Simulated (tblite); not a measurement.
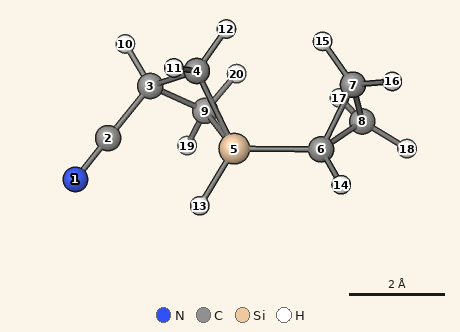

This is the input geometry for a relaxation of C$_{7}$H$_{11}$NSi. Style: ball-and-stick. Shown face on.

These are results of GFN2-xTB geometry optimisation, gas phase (tblite 0.8.0), not measurements.

```xyz
20

N    -3.5689   -1.0660    1.1119
C    -2.9292   -0.4387    0.3844
C    -2.1005    0.3610   -0.5187
C    -1.0018    1.0820    0.2482
Si   -0.2434   -0.5879    0.5260
C     1.6030   -0.5710    0.5553
C     2.2796    0.7221    0.0861
C     2.3378   -0.5214   -0.7417
C    -1.0381   -0.5013   -1.1487
H    -2.6765    1.0183   -1.1927
H    -1.3658    1.5865    1.1839
H    -0.4167    1.7614   -0.3987
H    -0.9085   -1.4848    1.4633
H     2.1112   -0.9624    1.4643
H     1.6356    1.5797   -0.2236
H     3.1881    1.0699    0.6428
H     1.7553   -0.4242   -1.6944
H     3.2604   -1.1551   -0.7680
H    -1.4919   -1.4601   -1.4581
H    -0.4348    0.0028   -1.9343
```

> Predict the outcome.

After 194 geometry steps the energy has fallen by 1.312 eV. N1 moves most after the best rigid fit: 1.94 Å. By element the largest moves are N 1.94 Å, H 1.71 Å, C 1.06 Å, Si 0.29 Å. Among the contacts that change: C2–Si5 2.694 → 3.561 Å, C4–Si5 1.855 → 1.916 Å, Si5–C9 1.856 → 1.916 Å, C3–C9 1.506 → 1.551 Å. Among the angles between lasting bonds that change: C4–C3–C9 88.4° → 100.6°, C4–Si5–C9 69.4° → 77.0°, H19–C9–H20 114.7° → 107.2°. Among other motions, torsion angles change about C3–C4 by about 50°, C3–C9 by about 45°, Si5–C6 by about 40°. Cost: 1.7 s on 1 thread of Arm Neoverse V1, with other jobs on the host.

The structure at the end:

```xyz
20

N    -4.4140    0.0114   -0.2614
C    -3.2992    0.2644   -0.3248
C    -1.8941    0.5459   -0.3749
C    -1.2770    0.6671    1.0434
Si   -0.0255   -0.7328    0.6599
C     1.7746   -0.2105    0.5007
C     2.2073    0.7765   -0.5498
C     2.5923   -0.6576   -0.6810
C    -1.0779   -0.6466   -0.9391
H    -1.7446    1.4563   -0.9614
H    -2.0008    0.4375    1.8224
H    -0.8861    1.6613    1.2466
H    -0.1586   -1.9641    1.4432
H     2.3161   -0.1545    1.4371
H     1.4637    1.1686   -1.2273
H     2.9718    1.4942   -0.2917
H     2.1062   -1.2496   -1.4416
H     3.6232   -0.9327   -0.5155
H    -1.7043   -1.5174   -1.1225
H    -0.5783   -0.4065   -1.8750
```

After the run, drawn alike:

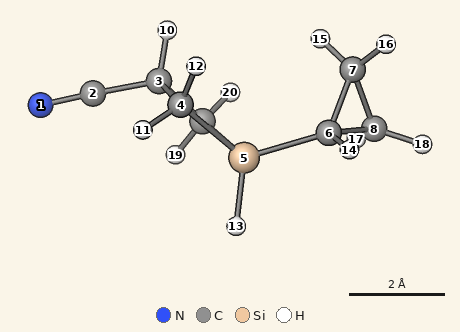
